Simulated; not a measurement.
H₅OPSi (SMILES OP[SiH3])

Input

```
crystal:
  periodic: [false, false, false]
  atoms:
    - { symbol: O, position_ang: [-1.0514, 0.4096, -1.4935] }
    - { symbol: P, position_ang: [-0.3424, 1.1656, -0.2643] }
    - { symbol: Si, position_ang: [-0.85683, 3.26082, -0.7987] }
    - { symbol: H, position_ang: [-1.9844, 0.3451, -1.3234] }
    - { symbol: H, position_ang: [-1.38238, 0.97006, 0.6939] }
    - { symbol: H, position_ang: [-0.46033, 4.15659, 0.36075] }
    - { symbol: H, position_ang: [-2.34221, 3.40905, -0.99267] }
    - { symbol: H, position_ang: [-0.14311, 3.65964, -1.96806] }
basis:
  gaussian: { orbitals: def2-mTZVP }
hamiltonian:
  xc: pbe
relax:
  f_tol: 0.015
  max_steps: 40
output:
  orbitals: {}
```

Command:

```sh
dft run input.yaml --threads 1 --pin off --max-ram 2048MiB --backend cpu --events-out ev --progress --plain --runs-dir out
```

The fields are those of the relaxed geometry.

Method: RKS PBE/def2-mTZVP.

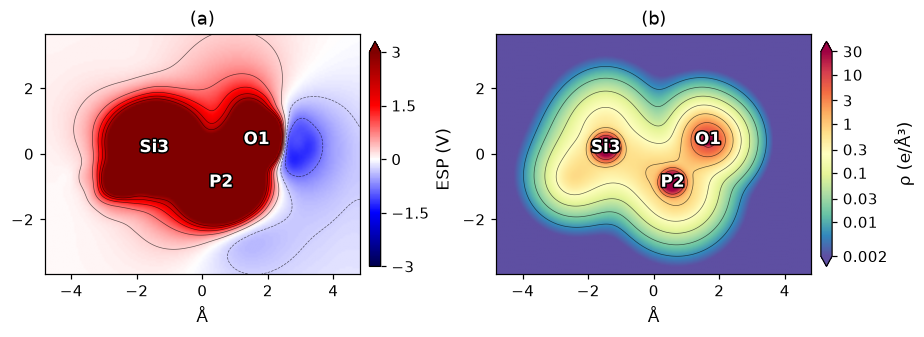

Figure 1. (a) electrostatic potential; (b) total electron density on the plane of atoms O1, P2 and Si3.

**Read the bonding off the picture.**

The section cuts through O, P and Si sites. P–O (1.70 Å): ρ is about 1.2 e/Å³ halfway. Si–P (2.30 Å): ρ is about 0.67 e/Å³ halfway. In this plane, outside the dense part of the molecule, the potential is most negative (−1.3 V) near O1.

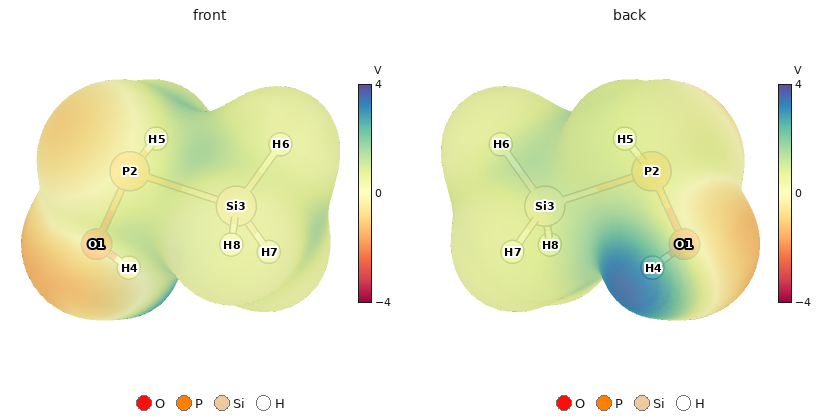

Figure 2. The electrostatic potential painted on the density surface at 0.004 e/bohr³, seen from the front and from behind; the colour scale runs from red (negative) to blue (positive).

**Where is the surface potential most negative and most positive?**

The most negative region (about −1.4 V) lies over O1, the most positive (about +3.4 V) over H4. O1 is a likely acceptor of a hydrogen bond.

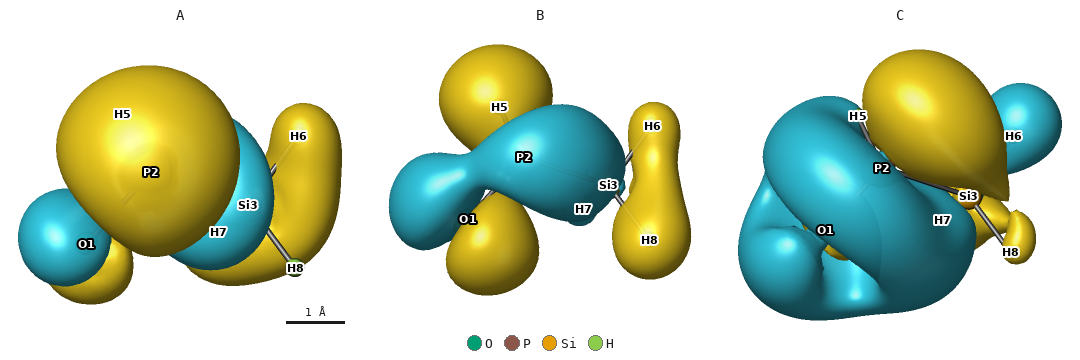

Figure 3. Three frontier orbitals at ±0.06 Å⁻³ᐟ² (yellow and cyan are the two phases), in no order.

**Order the three orbitals by energy and name them.**

B is the HOMO−1 (−7.04 eV). It lies mainly on O1 (about 45 %), P2 (about 25 %), H5 (about 15 %) and Si3 (about 10 %); π-antibonding (π*) across O1–P2. A is the HOMO (−6.16 eV). By Hirshfeld shares it lies mainly on P2 (about 60 %), Si3 (about 20 %) and O1 (about 10 %). C is the LUMO (−1.69 eV). By Hirshfeld shares it lies mainly on P2 (about 45 %), O1 (about 15 %), Si3 (about 15 %) and H4 (about 10 %).

**What is the HOMO–LUMO gap?**

4.47 eV between the orbital energies.

Cost: the PBE/def2-mTZVP relaxation behind this (8 atoms in its input) took 18 s (wall time) on one thread of Arm Neoverse V1, with a peak memory of 0.14 GiB. The host was shared, and the program was a development build.
